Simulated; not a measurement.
## Single-point calculation, with input and output: ReS

- system: ReS (Imm2, 2 atoms in the cell)
- method: DFT r2SCAN, scalar-relativistic, plane waves, PAW, spin-polarised

The structure was built on a prototype by a generator; it need not be a known phase. It belongs to a series of runs on one base structure; here: atom 2 (S) moved 0.12 A along y. Figures and captions count atoms from 1; the log counts them from 0 in places.

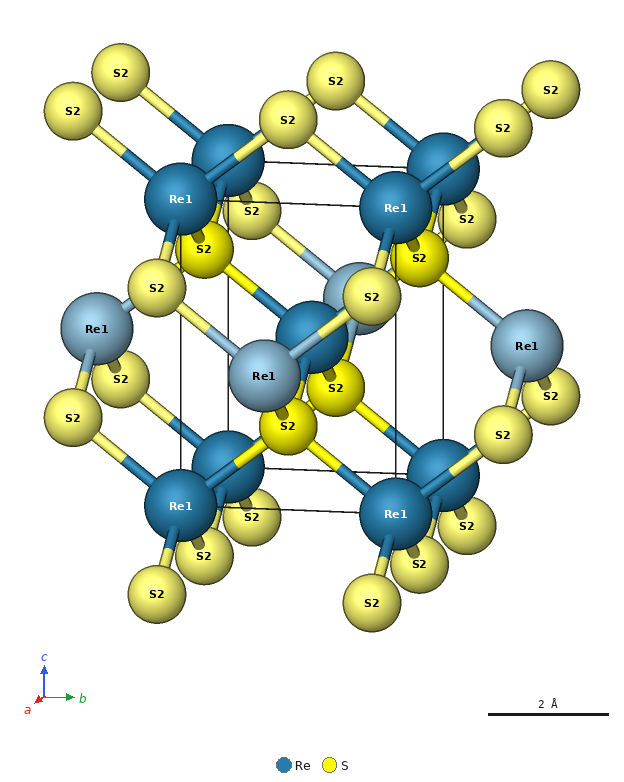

Fig. 1: The input geometry (ball-and-stick view of the cell 2 times as large as that of the calculation, set on its symmetry axes, seen slightly off an axis; neighbours outside the cell are drawn fainter; atoms are numbered from 1 in the order of the input). An atom can appear more than once, as a periodic image.

### Summary

- outcome: converged
- space group (tolerance 0.01 Å): Imm2 (44)
- electrons treated: 21
- free energy: −11786.0269 eV
- Fermi energy: 13.864 eV
- gap on the k-point mesh: none (metallic)
- net moment of the cell: −0.21 μB
- integrated absolute moment: 0.22 μB
- pressure: 1.45 GPa
- largest force (length of the vector): 2.032 eV/Å
- hardware: 2 threads of Arm Neoverse V1, 24 GiB of memory available, shared host
- wall time: 89 s (CPU time 2.9 min)
- peak memory: 0.73 GiB

### Notes

Warnings of the run: the state was not tested for a lower one. Spin–orbit coupling is left out, which matters for Re.

### The input
```yaml
crystal:
  lattice:
    - [0.0, 2.6046948912, 2.6046948912]
    - [2.6046948912, 0.0, 2.6046948912]
    - [2.6046948912, 2.6046948912, 0.0]
  atoms:
    - { symbol: Re, position: [0.0, 0.0, 0.0], spin: -0.13 }
    - { symbol: S, position: [0.2730353276, 0.2269646724, 0.2730353276] }
basis:
  ecutwfc: 500
  ecutrho_ratio: 4
kpoints:
  mp_grid: { grid: [12, 12, 12] }
hamiltonian:
  xc: r2scan
scf:
  occupations: { method: gaussian, width: 0.05 }
output:
  forces: true
  stress: true
  eigenvalues: true
  populations: true
  write_density: true
  write_potential: true
  elf: true
  volumetric_format: npy
magnetization:
  spin_polarized: true
checkpoint:
  read: start.run
  write: ck
  compress: false
  write_wavefunctions: false
  write_every: 100000
```

Command:
```bash
dft run input.yaml --threads 2 --pin off --max-ram 2662MiB --backend cpu --events-out ev --progress --plain --runs-dir out
```

### The program's output
```
Warning: checkpoint.read: the run can stay near the saved state's solution: 1 site(s) moved relative to the saved geometry (max |Δs| = 2.304e-2 fractional); the SCF starts from the saved state under `checkpoint.density_extrapolation: transplant`, in force with no word given. A run without `checkpoint.read` takes nothing of the state. A lower free energy from it at the same positions (and U, V and field ramp, if any), with starting moments typed, shows a solution that this start missed, and an equal or higher one rules none out (checkpoint.read, Limitations, in the input reference)
Engine: dft, aarch64-unknown-linux-gnu
Pseudopotentials: kind: paw
Pseudopotential: Re, paw, valence charge 15, recommended cutoff 500 eV (meta_gga), Re.paw
Pseudopotential: S, paw, valence charge 6, recommended cutoff 500 eV (meta_gga), S.paw
Functional definition: r2SCAN
  parameter k0 = 0.174
  parameter k1 = 0.065
  parameter a1 = 4.9479
  exchange = r2scan_x(k0 = k0, k1 = k1, a1 = a1)
  correlation = r2scan_c
Crystal: 2 atoms, lattice volume = 35.343 Å³
Basis set: ecut = 500 eV, 893 PW (Γ), exchange–correlation on 108×108×108 points (64 copies of the dense FFT grid, shifted against one another)
Bands: 15, of which v1, the nominal top of the filled ones, is band 11 counted from 1 (10 counted from 0)
Symmetry: 4 space group operations
Space group: Imm2 (ITA 44), of the structure as read, at distance tolerance 3.3e-5 Å
Magnetic group: BNS 44.229 (UNI 327), of the structure as read, at distance tolerance 3.3e-5 Å
k-points: 280 of 1728 (time reversal used)
Non-local potential: Re, projectors of the file, l = 0: 3, l = 1: 2, l = 2: 2, l = 3: 1
Non-local potential: S, projectors of the file, l = 0: 2, l = 1: 2, l = 2: 2
PAW form: soft (Blöchl's): semilocal exchange-correlation on the pseudo side does not see the compensation charge
PAW frozen core: Re, regenerated for the run's functional (the file was generated under x = pbe(κ = 0.804, μ = 0.2195149727645171), c = pbe(β = 0.06672455060314922))
PAW frozen core: S, regenerated for the run's functional (the file was generated under x = pbe(κ = 0.804, μ = 0.2195149727645171), c = pbe(β = 0.06672455060314922))
PAW one-centre angular grid: Re, 590 points (default); XC on 160 Gauss nodes
PAW one-centre angular grid: S, 302 points (default); XC on 160 Gauss nodes
Initial density: read from a saved state, or passed on in memory by an earlier SCF of this step, an earlier step, the calling program or the single point that the run made first, carried with its atoms to this geometry
Starting moments: Σ|m| = 0.13 μB on 1 of 2 sites; this step starts from the density that it was given
Initial wavefunctions: pseudopotential atomic-orbital guess
Functional: x = r2scan, c = r2scan; τ floored in thin density (d = 2e-4 eV/Å³)
iter 1 solved again at ethr=1.10e-4 eV; its pass at ethr=3.10e-3 eV (dr2=2.32e-2 eV) is discarded
SCF iter   1: F=—  HF=-11786.002007 eV  |F-HF|=—  |Δ(HF+E_count)|=         —  Δρ=5.30e-3 (↑5.30e-3 ↓4.93e-3)  dr2=2.38e-2  dr2_τ=1.48e-2  dr2_m=4.03e-4  M=-0.187 μB ∫|m|=0.194 μB  β_m=1.20  ethr=1.10e-4  ⟨swp⟩=1.0  Hψ=62326  notcnv=0
preconditioner: auto → Kerker (q_TF=auto, 2.502 Å⁻¹)  [metal: Δε(μ)=0.007 eV  Ē_g=10.352 eV  σ=0.050 eV  W_gap=0.08  n_scr=14 (ndim 8)  ℏωp=22.5 eV  f_vac=0.000  D(μ)=2.14/eV (n_scr^D=14)]
spin=Collinear: Kerker preconditioning applied to the charge; magnetization (m = ρ↑ − ρ↓) channel mixes plain (no charge-response kernel on spin).
SCF iter   2: F=—  HF=-11786.026537 eV  |F-HF|=—  |Δ(HF+E_count)|=   2.45e-2  Δρ=3.96e-3 (↑3.96e-3 ↓3.86e-3)  dr2=1.39e-2  dr2_τ=1.26e-4  dr2_m=6.30e-5  M=-0.181 μB ∫|m|=0.189 μB  β_m=1.20  ethr=1.10e-4  ⟨swp⟩=2.0  Hψ=14562  notcnv=0  κ⁻¹=1.0e0(r=1)
SCF iter   3: F=—  HF=-11786.026486 eV  |F-HF|=—  |Δ(HF+E_count)|=   5.15e-5  Δρ=1.88e-3 (↑1.84e-3 ↓1.88e-3)  dr2=3.14e-3  dr2_τ=3.03e-5  dr2_m=2.41e-6  M=-0.178 μB ∫|m|=0.185 μB  β_m=1.20  ethr=6.62e-5  ⟨swp⟩=2.2  Hψ=12082  notcnv=0  κ⁻¹=2.1e-1(r=2)
SCF iter   4: F=—  HF=-11786.026674 eV  |F-HF|=—  |Δ(HF+E_count)|=   1.88e-4  Δρ=4.51e-4 (↑4.51e-4 ↓4.23e-4)  dr2=7.63e-5  dr2_τ=3.96e-6  dr2_m=2.01e-5  M=-0.178 μB ∫|m|=0.185 μB  β_m=1.20  ethr=1.50e-5  ⟨swp⟩=2.9  Hψ=14920  notcnv=0  κ⁻¹=2.5e-3(r=3)
SCF iter   5: F=—  HF=-11786.026815 eV  |F-HF|=—  |Δ(HF+E_count)|=   1.42e-4  Δρ=2.62e-4 (↑2.62e-4 ↓2.27e-4)  dr2=3.21e-5  dr2_τ=9.20e-7  dr2_m=1.97e-6  M=-0.181 μB ∫|m|=0.188 μB  β_m=1.20  ethr=3.64e-7  ⟨swp⟩=2.0  Hψ=13753  notcnv=0  κ⁻¹=6.1e-4(r=4)
SCF iter   6: F=—  HF=-11786.026841 eV  |F-HF|=—  |Δ(HF+E_count)|=   2.63e-5  Δρ=1.36e-4 (↑1.27e-4 ↓1.36e-4)  dr2=1.10e-5  dr2_τ=2.70e-7  dr2_m=6.69e-7  M=-0.185 μB ∫|m|=0.193 μB  β_m=1.20  ethr=1.53e-7  ⟨swp⟩=2.0  Hψ=14022  notcnv=0  κ⁻¹=1.1e-4(r=5)
SCF iter   7: F=—  HF=-11786.026855 eV  |F-HF|=—  |Δ(HF+E_count)|=   1.32e-5  Δρ=5.48e-5 (↑5.48e-5 ↓3.93e-5)  dr2=1.18e-6  dr2_τ=7.51e-8  dr2_m=3.59e-7  M=-0.191 μB ∫|m|=0.198 μB  β_m=1.20  ethr=5.22e-8  ⟨swp⟩=2.0  Hψ=13166  notcnv=0  κ⁻¹=1.5e-5(r=6)
SCF iter   8: F=—  HF=-11786.026858 eV  |F-HF|=—  |Δ(HF+E_count)|=   3.11e-6  Δρ=4.43e-5 (↑4.43e-5 ↓2.87e-5)  dr2=5.42e-7  dr2_τ=5.49e-8  dr2_m=2.51e-7  M=-0.193 μB ∫|m|=0.201 μB  β_m=1.20  ethr=5.64e-9  ⟨swp⟩=2.0  Hψ=14296  notcnv=0  κ⁻¹=4.9e-6(r=7)
SCF iter   9: F=—  HF=-11786.026860 eV  |F-HF|=—  |Δ(HF+E_count)|=   2.41e-6  Δρ=3.78e-5 (↑3.78e-5 ↓2.52e-5)  dr2=3.26e-7  dr2_τ=5.49e-8  dr2_m=2.42e-7  M=-0.196 μB ∫|m|=0.204 μB  β_m=1.20  ethr=2.58e-9  ⟨swp⟩=2.0  Hψ=14301  notcnv=0  κ⁻¹=1.7e-6(r=8)
SCF iter  10: F=—  HF=-11786.026862 eV  |F-HF|=—  |Δ(HF+E_count)|=   2.26e-6  Δρ=3.38e-5 (↑3.38e-5 ↓2.11e-5)  dr2=2.41e-7  dr2_τ=4.71e-8  dr2_m=2.00e-7  M=-0.199 μB ∫|m|=0.207 μB  β_m=1.20  ethr=1.55e-9  ⟨swp⟩=2.0  Hψ=14337  notcnv=0  κ⁻¹=1.2e-6(r=8)
SCF iter  11: F=—  HF=-11786.026865 eV  |F-HF|=—  |Δ(HF+E_count)|=   2.79e-6  Δρ=2.57e-5 (↑2.57e-5 ↓1.46e-5)  dr2=1.65e-7  dr2_τ=2.00e-8  dr2_m=1.04e-7  M=-0.204 μB ∫|m|=0.212 μB  β_m=1.20  ethr=1.15e-9  ⟨swp⟩=3.2  Hψ=17198  notcnv=0  κ⁻¹=1.5e-6(r=8)
SCF iter  12: F=—  HF=-11786.026867 eV  |F-HF|=—  |Δ(HF+E_count)|=   2.14e-6  Δρ=1.49e-5 (↑1.49e-5 ↓8.54e-6)  dr2=9.30e-8  dr2_τ=4.27e-9  dr2_m=2.55e-8  M=-0.210 μB ∫|m|=0.218 μB  β_m=1.20  ethr=4.76e-10  ⟨swp⟩=6.9  Hψ=61260  notcnv=0  κ⁻¹=1.3e-4(r=8)
SCF iter  13: F=—  HF=-11786.026868 eV  |F-HF|=—  |Δ(HF+E_count)|=   6.99e-7  Δρ=7.82e-6 (↑7.82e-6 ↓6.44e-6)  dr2=4.97e-8  dr2_τ=7.60e-10  dr2_m=3.26e-9  M=-0.213 μB ∫|m|=0.221 μB  β_m=1.20  ethr=4.43e-10  ⟨swp⟩=10.3  Hψ=60461  notcnv=0  κ⁻¹=2.7e-4(r=8)
SCF iter  14: F=—  HF=-11786.026868 eV  |F-HF|=—  |Δ(HF+E_count)|=   1.32e-7  Δρ=3.95e-6 (↑2.97e-6 ↓3.95e-6)  dr2=1.06e-8  dr2_τ=1.22e-10  dr2_m=1.09e-9  M=-0.215 μB ∫|m|=0.223 μB  β_m=1.20  ethr=2.37e-10  ⟨swp⟩=9.6  Hψ=59516  notcnv=0  κ⁻¹=2.8e-4(r=8)
SCF iter  15: F=—  HF=-11786.026868 eV  |F-HF|=—  |Δ(HF+E_count)|=  4.29e-10  Δρ=1.74e-6 (↑1.60e-6 ↓1.74e-6)  dr2=1.80e-9  dr2_τ=4.97e-11  dr2_m=3.77e-10  M=-0.215 μB ∫|m|=0.224 μB  β_m=1.20  ethr=5.05e-11  ⟨swp⟩=7.8  Hψ=45577  notcnv=0  κ⁻¹=2.9e-3(r=8)
SCF iter  16: F=—  HF=-11786.026868 eV  |F-HF|=—  |Δ(HF+E_count)|=   4.17e-9  Δρ=1.23e-6 (↑1.23e-6 ↓1.10e-6)  dr2=8.72e-10  dr2_τ=3.94e-11  dr2_m=1.56e-10  M=-0.215 μB ∫|m|=0.223 μB  β_m=1.20  ethr=8.59e-12  ⟨swp⟩=7.0  Hψ=40026  notcnv=0  κ⁻¹=1.0e-3(r=8)
SCF iter  17: F=-11786.026868 eV  HF=-11786.026868 eV  |F-HF|=4.89e-10  |Δ(HF+E_count)|=   4.63e-9  Δρ=6.62e-7 (↑6.62e-7 ↓5.47e-7)  dr2=2.65e-10  dr2_τ=8.56e-12  dr2_m=2.91e-11  M=-0.215 μB ∫|m|=0.223 μB  ethr=4.15e-12  ⟨swp⟩=7.0  Hψ=41247  notcnv=0
SCF 1 converged in 17 iterations: F = -11786.026868 eV  dr2 = 2.65e-10
  greatest PAW one-centre occupation: 1.000 electrons in one spin orbital (limit 2), on the Re atom at site 0 (counted from 0), in its partial waves of l = 0
```

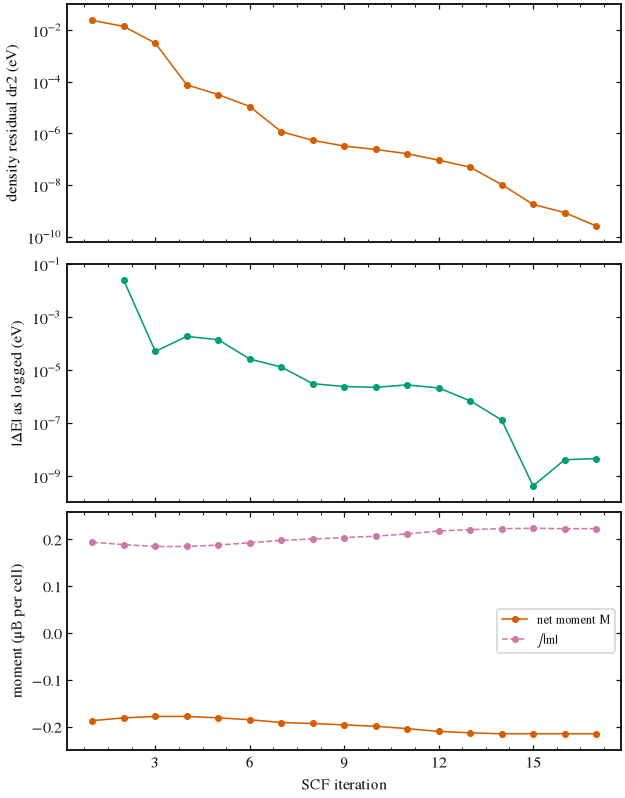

Fig. 2: Convergence of the self-consistent field: density residual dr2, size of the energy change and magnetic moment against the SCF iteration. The residual falls at every step. The net moment stays at −0.2 μB per cell.

```
this state was not tested for a lower state beside it, because the mixer in use, unlike msr1, does not test its closes by its own steps (another_mixer; see scf.mixing.algorithm and scf.lower_state_search)
SCF converged after 17 iterations
Magnetization: -0.2149 μB (10.3926 up, 10.6074 down)
Absolute magnetization: 0.2233 μB (∫|ρ↑−ρ↓|, with the PAW one-centre terms)
Spin contamination: 0.0021 ħ² per cell (⟨S²⟩ above its minimum at these occupations)
Per-site moments (μB) at R_I (Å): [(-0.11751988829196121, 0.9028157122855635), (-0.004624307242391748, 0.9028157122855635)]
Free energy (F): -11786.026868 eV
Harris-Foulkes:  -11786.026868 eV  (|F-HF|=4.89e-10)
Internal energy: -11786.024135 eV  (E = F + TS)
E sigma→0 (E₀):  -11786.025502 eV
Entropy (-TS):   -0.002733 eV (-1.367 meV/atom)
Fermi energy:    13.864419 eV
--- Per-component energies (eV) ---
  E_band       = -204.886159
  E_kinetic    = 654.379062
  E_local      = -1400.708208  (includes V_loc(G=0)·N_el)
  E_nonlocal   = 80.699657
  E_hartree    = 511.057913
  E_xc         = -478.324673
  E_vxc        = -435.060253  (∫ρ·V_xc dr)
  E_paw        = -9300.272821  (= ΣΔE_a)
  E_vpaw       = -148.562325  (= ΣTr[D̂ρ^β])
  E_aug_tail   = -0.000035  (compensation charges beyond the density's cutoff)
  E_vtau       = 22.250079  (kinetic-family band-sum trace: ∫τ·v_τ [+ j·A + Jᵃ·Aᵃ] dr)
  E_ewald      = -1852.274392
  E_core_change = -0.580637  (= ΣΔE_core)
  E_smearing   = -0.002733  (= −TS)
  E_closure    = 0.000000  (closes the sum)
  Σ components = -11786.026868   (vs F -11786.026868, Δ=0.00e0)
--- Forces (eV/Å), atoms counted from 1 ---
  atom   1  Re    -0.00000000     2.03158211    -0.00000000
  atom   2  S     -0.00000000    -2.03158940    -0.00000000
  max |Σ_I F_I| component: 7.29e-6 eV/Å
--- Stress (GPa, compression-positive) ---
        1.450419      -0.000000     -11.036874
        0.000000       1.462042      -0.000000
      -11.036874      -0.000000       1.450419
  P = ⅓ Tr σ = 1.4543 GPa (14.543 kbar)
--- Band table (eV; the first three rows and the last of 560) ---
  k-point 0 ↑: bands = ["-67.5475", "-29.0229", "-28.9339", "-28.8491", "-2.7759", "7.0267", "7.2242", "7.5130", "12.6005", "12.7144", "15.4823", "18.2265", "19.1769", "19.7865", "22.1432"]
  k-point 1 ↑: bands = ["-67.5474", "-29.0276", "-28.9362", "-28.8500", "-2.6997", "6.9636", "7.2602", "7.5511", "12.5543", "12.6549", "15.7343", "18.3111", "18.9513", "19.5253", "21.8707"]
  k-point 2 ↑: bands = ["-67.5470", "-29.0406", "-28.9421", "-28.8522", "-2.4877", "6.7743", "7.4152", "7.6484", "12.4831", "12.5339", "16.2277", "18.0790", "18.3861", "19.0907", "21.3172"]
  k-point 279 ↓: bands = ["-67.6343", "-29.1463", "-29.1390", "-29.0371", "-1.2931", "5.7380", "8.4949", "9.0835", "11.4290", "13.0401", "13.7602", "14.3474", "14.8923", "22.0576", "22.6179"]
--- Löwdin populations: 2 sites ---
  site symbol       q [e]    m [muB]
     0     Re     14.8980    -0.1990
     1      S      5.7885    -0.0056
  spilling = 0.014925 (of n_electrons = 21.000000)
```

### File populations.tsv
```
# site	symbol	l	j	q_up	q_dn
# orbitals = lowdin
# n_electrons = 21.000000
# spilling = 0.014925
0	Re	0_5S	-	0.986648	0.986652
0	Re	0_6S	-	0.301688	0.312593
0	Re	1_5P	-	2.989983	2.990135
0	Re	2_5D	-	3.071219	3.259123
1	S	0_3S	-	0.789076	0.789515
1	S	1_3P	-	2.102369	2.107579
```

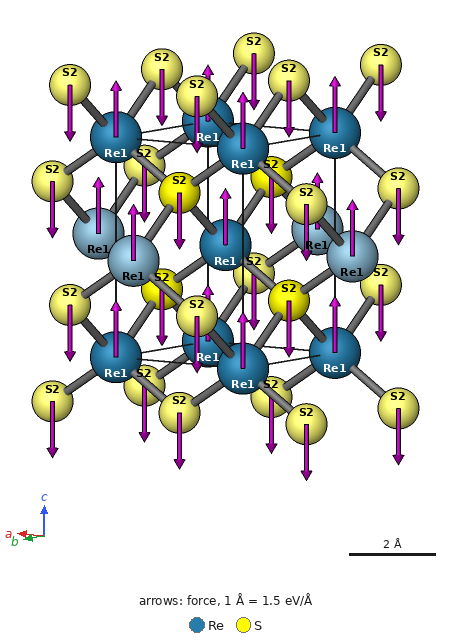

Fig. 3: Forces on the atoms as pink arrows (ball-and-stick view of the cell 2 times as large as that of the calculation, set on its symmetry axes, seen at an oblique angle; neighbours outside the cell are drawn fainter; atoms are numbered from 1 in the order of the input). The largest act on S2 (2.03 eV/Å); Re1 (2.03 eV/Å). The geometry is not a stationary point of this energy.

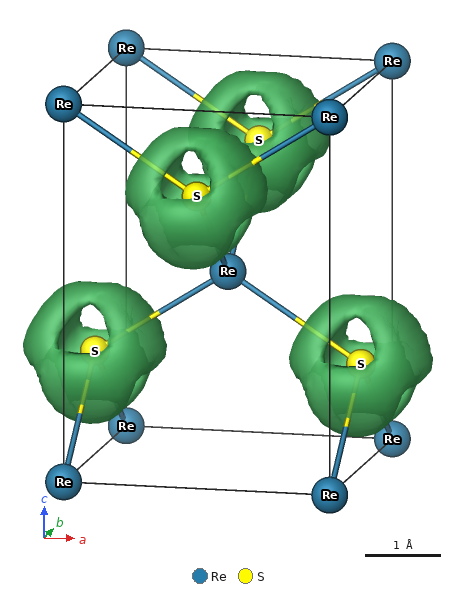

Fig. 4: Isosurface of the electron localisation function at 0.75 (green), seen slightly off an axis. Core shells and regions of very low density are left out. Sticks mark near contacts. The outline is the cell set on symmetry axes. Along the contacts the grid gives the following. Re–S (2.19 Å): the ELF is about 0.45 at the midpoint. Re–S (2.33 Å): the ELF is about 0.45 at the midpoint. Core electrons are frozen (PAW), so the fields are smoothed inside the atomic spheres.

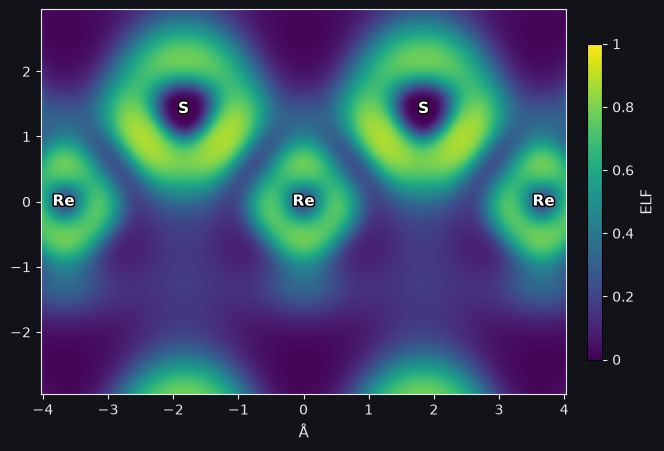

Fig. 5: ELF on the (100) plane of the conventional cell. The section cuts through Re and S sites. Re–S (2.33 Å): the ELF is about 0.45 at the midpoint. The strong features right at Re lie inside the PAW spheres (semicore, d or f shells) and say nothing about bonding.
